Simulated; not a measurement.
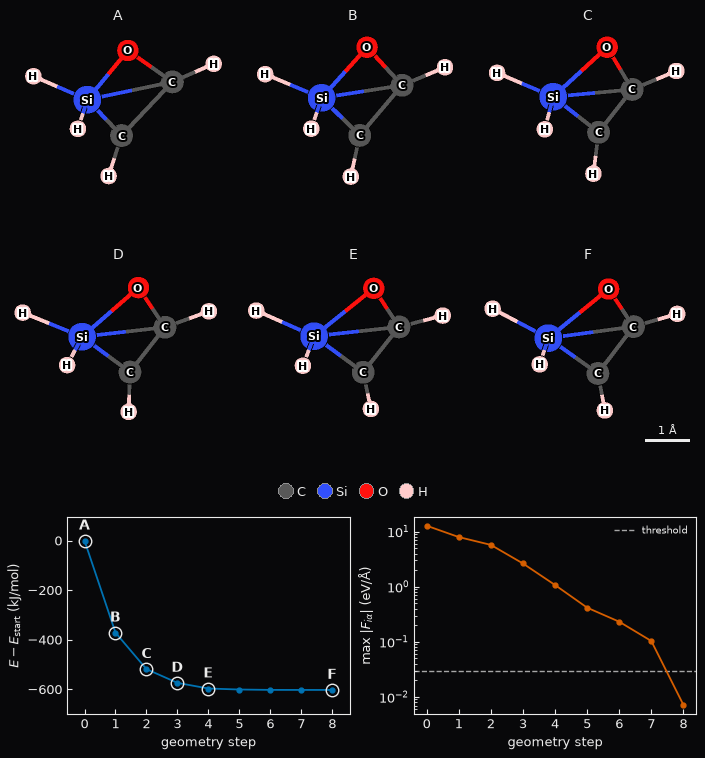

Frames of a relaxation of C2H4OSi, marked on the history of the run. A ball-and-stick model, seen from a free direction.

It is one of the separated reactants of a reaction.

The calculation used an electronic-structure code, RKS PBE-D4/def2-SVP.

The input:
```yaml
crystal:
  periodic: [false, false, false]
  atoms:
    - {symbol: C, position_ang: [-0.823080, 0.335063, -0.390678]}
    - {symbol: Si, position_ang: [0.146033, -0.842389, -0.324278]}
    - {symbol: O, position_ang: [1.153010, -0.333986, 0.615424]}
    - {symbol: C, position_ang: [0.251181, 1.051630, 0.699520]}
    - {symbol: H, position_ang: [-1.727521, 0.411945, -0.966604]}
    - {symbol: H, position_ang: [0.524676, 1.880071, 1.301587]}
    - {symbol: H, position_ang: [-0.407134, -2.030266, 0.222853]}
    - {symbol: H, position_ang: [0.797767, -1.138594, -1.550617]}
basis:
  gaussian: {orbitals: def2-SVP}
hamiltonian: {xc: pbe, dispersion: d4}
relax: {f_tol: 0.03, max_steps: 250}
```

Run as
```bash
dft run in.yaml --threads 2 --pin off --events-out ev --progress --plain --max-ram 4352MiB
```

What happens along the run?

Answer. H5 moves most after the best rigid fit: 0.67 Å. By element the largest moves are H 0.67 Å, O 0.28 Å, Si 0.24 Å, C 0.24 Å. Some distances before and after: C1–C4 1.690 → 1.365 Å, C1–Si2 1.526 → 1.849 Å, Si2–O3 1.468 → 1.769 Å, O3–C4 1.655 → 1.385 Å. Bond angles that change, for instance: C1–C4–O3 87.6° → 111.8°, C1–Si2–O3 101.3° → 77.9°, Si2–C1–H5 127.8° → 146.6°. After 8 geometry steps the energy has fallen by 602.5 kJ/mol. The largest force component goes from 13 to 0.0072 eV/Å. The run took 13 s on 2 threads of Arm Neoverse V2 (shared host). From step 0 to 1: H5 moves most (0.20 Å), energy −371.3 kJ/mol. From step 1 to 2: H5 moves most (0.19 Å), energy −147.2 kJ/mol. From step 2 to 3: H atoms move most (0.19 Å), energy −55.4 kJ/mol. From step 3 to 4: H5 moves most (0.18 Å), energy −22.9 kJ/mol. From step 4 to 8: H6 moves most (0.06 Å), energy −5.75 kJ/mol.

```
step  E − E(0), kJ/mol  largest force component, eV/Å
   0              0.00                        12.7725
   1           -371.26                         7.9505
   2           -518.51                         5.7360
   3           -573.86                         2.6391
   4           -596.71                         1.0740
   5           -600.73                         0.4167
   6           -602.28                         0.2316
   7           -602.39                         0.1036
   8           -602.46                         0.0072
```
